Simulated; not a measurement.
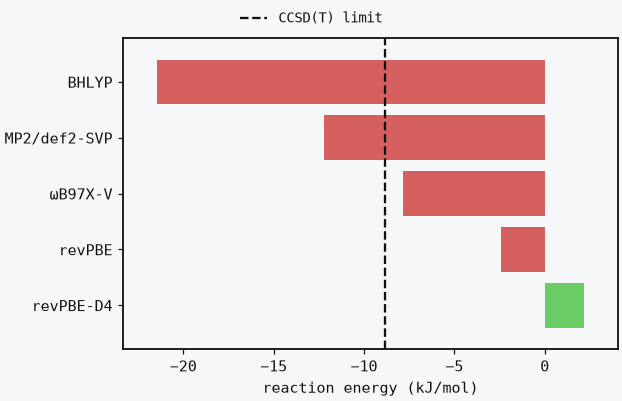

Electronic reaction energy of CH₇AlSi₂ ([SiH3][CH]1[AlH][SiH2]1) + CH₅BFN (CNBF) → BSiNH₅F (FBN[SiH3]) + C₂H₇AlSi (C[CH]1[AlH][SiH2]1) (SMILES in brackets) at several levels (functionals in def2-TZVPP unless a basis is named), isolated molecules at PBE0-D4 triple-zeta geometries, minima by their frequencies, no zero-point or thermal terms. The line is frozen-core CCSD(T) at the basis limit (MP2 extrapolated from triple and quadruple zeta, plus CCSD(T) less MP2 in a smaller set). No dispersion term is added to BHLYP and revPBE. The distance of MP2/def2-SVP to the limit includes basis error.

What do zero-point energy and temperature add?

Zero-point change −5.0 kJ/mol; at 298.15 K and 1 bar the CCSD(T) limit plus thermal terms gives an enthalpy of reaction of −11.6 and a free energy of −19.5 kJ/mol (harmonic PBE0-D4 modes, ideal gas).

What range do the values span, the line included?

From −21.4 kJ/mol (BHLYP) to 2.1 kJ/mol (revPBE-D4).

Note: one conformer of each flexible molecule.
